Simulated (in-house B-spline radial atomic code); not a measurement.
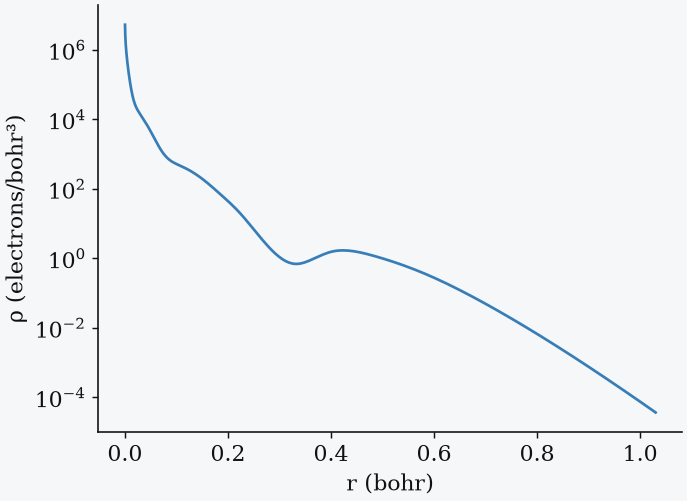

System: Am⁷⁷⁺ (Z = 95, 18 electrons), configuration [Ne] 3s1 3p6 5p1 (open shells shared over both j by 2j + 1). All numbers are computed, not measured: Dirac-Hartree-Fock, average of configuration, Fermi nucleus, basis-set limit (an in-house B-spline radial code).

The plot shows the electron density ρ(r) on a logarithmic scale.

Describe it and give its main numbers.

Answer. The density falls from 5.3×10⁶ electrons/bohr³ at the inner end (r = 0.00021 bohr) to 0.001 at r = 0.888 bohr, a common measure of the size of an atom or ion. The highest occupied orbital, 5p3/2 (⟨r⟩ = 0.431 bohr, −3584 eV), is also the most diffuse and sets the fall-off far out: over the last part drawn ln ρ falls by 23 per bohr, against 2√(−2ε) = 32 for the pure exponential. The steps in the slope mark the shells; the radial density has its minima at 0.018, 0.090 and 0.32 bohr.

Cost: the run behind this took 0.29 s of wall time on one thread (processor not recorded).
